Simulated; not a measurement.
# Electron bands of VSi₂P₄ monolayer by spin

VSi₂P₄ monolayer; a = 3.280 Å in the plane. Computed with RPBE+U (a plane-wave cutoff of 420 eV and 18 × 18 × 1 k-points). The cell of 7 atoms carries a moment of 1.00 μB. Zero is the Fermi level, the same for both spins.

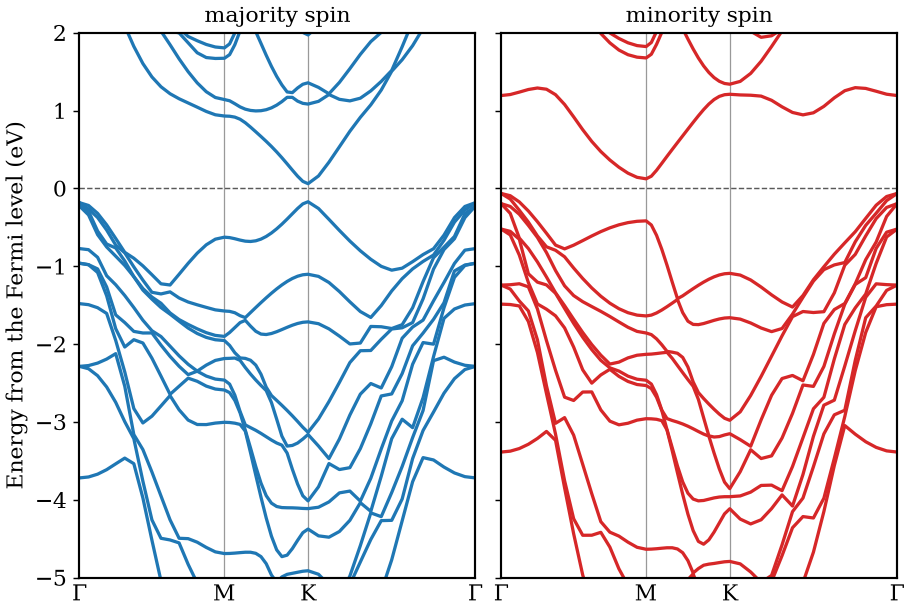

The majority spin has a gap of 0.23 eV at the Fermi level on these lines, from −0.17 to 0.06 eV. The minority spin has a gap of 0.19 eV at the Fermi level on these lines, from −0.07 to 0.12 eV. The bands are those of this one magnetic state; whether another order of the moments lies lower isn't tested here.

The run (SCF, bands and DOS, RPBE+U-D3(BJ), spin-polarised, VSi2P4, 7 atoms, k-mesh 18×18×1, cutoff 420 eV) took 2.8 min on 4 threads of Arm Neoverse N1, shared host.
